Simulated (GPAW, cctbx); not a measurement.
# Where the spherical-atom model fails for TiB₂

TiB₂, hexagonal, space group P6/mmm (No. 191); a = 3.033 Å and c = 3.223 Å. X-ray intensities were simulated from a density by PBE in GPAW (a 550 eV cutoff and 9 × 9 × 7 k-points), with known thermal motion and noise (60,000 counts for the strongest reflection, and 1.5 % on top), and then refined in cctbx with spherical atoms, as is usual. The goodness of fit tells how far the misfit exceeds the noise, for three ranges of the data; d is the spacing of the reflecting planes.

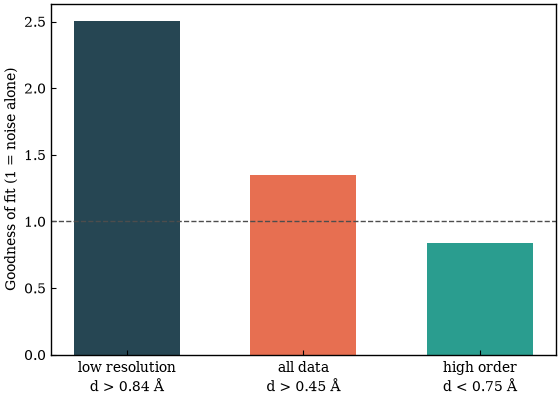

With the low-resolution data alone the goodness of fit is 2.5, with the high-order data 0.8. Electrons moved by bonding scatter mostly to low angles, and spherical atoms can't follow them there. In all three fits the displacement parameters stay within 5 % or three standard uncertainties of the true ones.

What the underlying runs cost (TiB2), all on 1 thread of Intel Xeon at 2.80GHz (Skylake/Cascade Lake), shared host:

| program | run | level | atoms | k-mesh | cutoff | runs | wall time |
| --- | --- | --- | --- | --- | --- | --- | --- |
| GPAW | SCF and density | PBE | 3 | 9×9×7 | 550 eV | 1 | 32 s |
| cctbx | simulated reflections | – | – | – | – | 1 | 0.37 s |
| cctbx | refinement | – | – | – | – | 3 | 0.48 to 0.53 s each |

Each time is that of one step. Some steps read the files of earlier runs, which need not all be listed here.
